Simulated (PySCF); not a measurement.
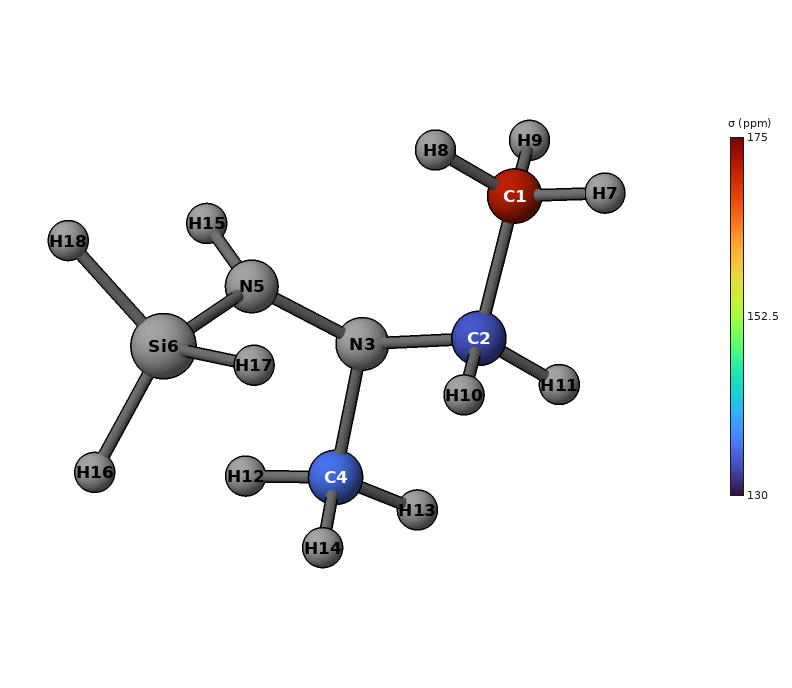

Atoms are coloured by their isotropic NMR shieldings (C only, the others grey). Computed geometry: GFN2-xTB optimisation. No frequency run is at hand to confirm it as a minimum. Method: GIAO PBE0/pcSseg-1 NMR shielding, non-relativistic, gas phase (PySCF 2.14.0).

List the isotropic NMR shieldings of the C atoms.

```csv
atom,σ (ppm)
C1,171.2
C2,134.3
C4,135.8
```

The geometry is semi-empirical. Around Si such bond lengths and angles can be off by a tenth of an ångström or more and by several degrees, and values that hang on the shape move with them.

Time and hardware: the PBE0/pcSseg-1 NMR shielding run behind this (18 atoms in its input) needed 72 s (wall time) on one thread (processor not recorded).
